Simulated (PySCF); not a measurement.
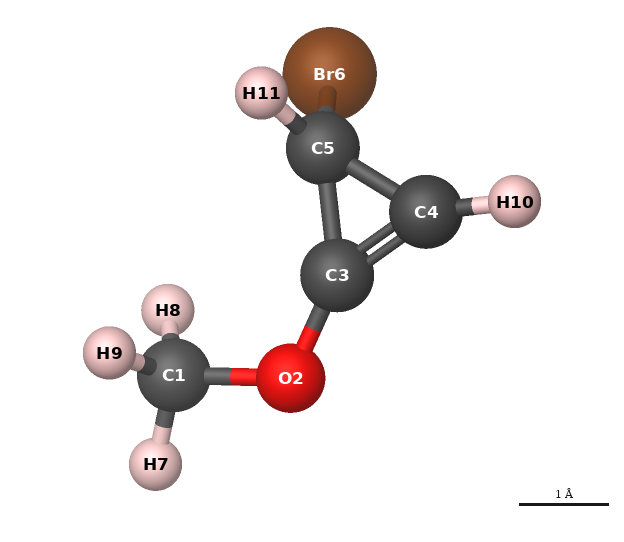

The atoms are numbered. The geometry was computed by an optimisation with PBE0-D3(BJ)/def2-SVP. No frequency run is at hand to confirm it as a minimum.

Give the bond lengths.

```
  bond  length (Å)   order
 C1–O2       1.423  single
 C1–H7       1.096  single
 C1–H8       1.100  single
 C1–H9       1.101  single
 O2–C3       1.306  single
 C3–C4       1.310  double
 C3–C5       1.449  single
 C4–C5       1.476  single
C4–H10       1.085  single
C5–Br6       2.003  single
C5–H11       1.098  single
```

The PBE0-D3(BJ)/def2-SVP geometry optimisation behind this (11 atoms in its input) took 42 s on one thread (processor not recorded).
